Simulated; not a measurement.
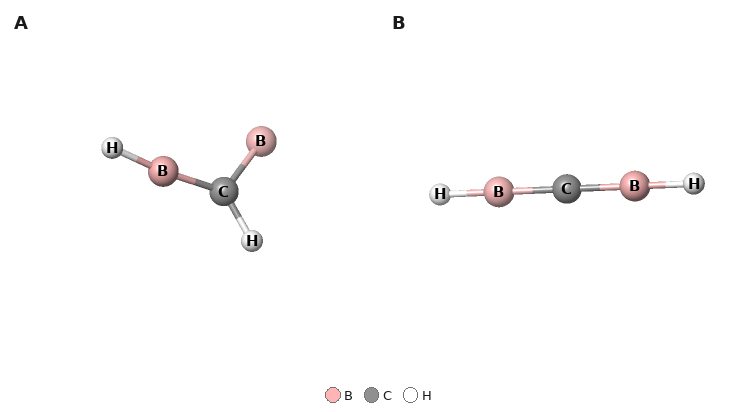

2 stationary structures of one formula. Geometries: PBE0-D4/def2-TZVP. Electronic energies: B3LYP-D4/def2-TZVPP, without zero-point energy. No frequency run is at hand to confirm each as a minimum.

> Rank them by energy, lowest first.

B is lowest (D∞h); A lies 2.195 eV above it (Cs).

Give E(B) − E(A) in eV at these levels too: PBE-D4/def2-TZVPP; PBE0-D4/def2-TZVP; ωB97M-V/def2-TZVPP; PBE0-D4/def2-TZVPP; B3LYP-D4/def2-TZVPP; RHF-CCSD(T) (frozen core)/def2-TZVPP; r2SCAN-D4/def2-TZVPP.

| level | E(B) − E(A) (eV) |
| --- | --- |
| PBE-D4/def2-TZVPP | −2.168 |
| PBE0-D4/def2-TZVP | −2.123 |
| ωB97M-V/def2-TZVPP | −2.012 |
| PBE0-D4/def2-TZVPP | −2.118 |
| B3LYP-D4/def2-TZVPP | −2.195 |
| RHF-CCSD(T) (frozen core)/def2-TZVPP | −2.009 |
| r2SCAN-D4/def2-TZVPP | −2.212 |

Cost: 14 timed runs behind this (inputs of 5 atoms) took 1.1 to 12 s of wall time each (median 2.7 s), on 2 threads of Arm Neoverse V1. The hosts were shared, and the program was a development build.
